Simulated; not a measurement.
# The band structure of 1T-MgBr₂ monolayer

1T-MgBr₂ monolayer, a = 3.824 Å in the plane. The plot shows bands computed with PBE (a plane-wave cutoff of 420 eV and 12 × 12 × 1 k-points). Zero is the top of the valence band.

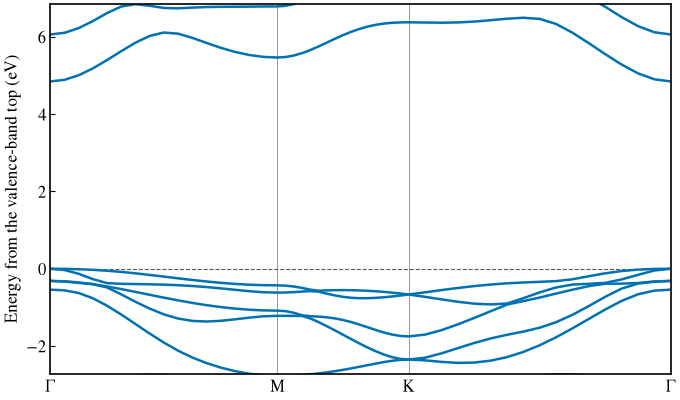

## Read from the plot

1. Where on the path does the valence band peak?
2. Where is the bottom of the conduction band?
3. Is the gap on this path direct, and how large is it?

## Answers

1. At Γ.
2. At Γ.
3. Direct, 4.85 eV.

PBE as a rule gives too small a gap, so the measured one is probably larger. Spin–orbit coupling isn't included.

Run time: 6.3 s on 2 threads of Intel Xeon at 2.60GHz (Ice Lake), shared host (SCF, bands and DOS, PBE-D3(BJ), MgBr2, 3 atoms, k-mesh 12×12×1, cutoff 420 eV).
